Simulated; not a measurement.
# Bond angles in amorphous 68Al₂O₃–32CaO (mol %)

Amorphous 68Al₂O₃–32CaO (mol %) at 2.93 g/cm³. 113 atoms were held at 4000 K as a melt, then quenched to 300 K at 50 K/ps, with the pair potential of Pedone and co-workers (2006). After that cell and atoms were relaxed with revPBE, which took the density from 3.24 to 2.93 g/cm³.

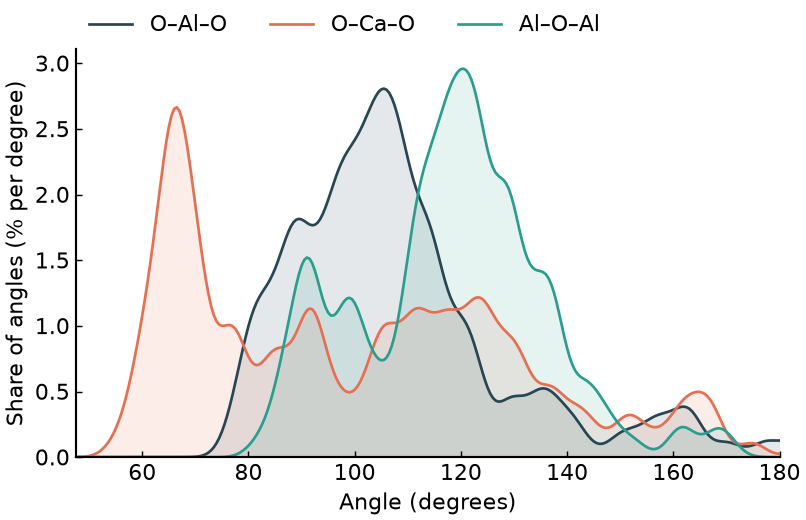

The O–Al–O angles average 107.9° with a standard deviation of 20.3°; 23 of the 38 Al atoms have four neighbours and 15 five, counted to 2.3 Å. The O–Ca–O angles average 100.0° with a standard deviation of 30.7°; 2 of the 9 Ca atoms have five neighbours, 2 six, 2 seven, 2 eight and 1 four, counted to 3.0 Å. The Al–O–Al angles average 118.1° with a standard deviation of 17.6°. The curves are smoothed by 2.5°.

Values given without a source come from calculations.

Run time: 8.8 min on 4 threads of Arm Neoverse V1, shared host (cell relaxation, revPBE, Ca9Al38O66, 113 atoms, k-mesh 1×1×1, cutoff 420 eV).
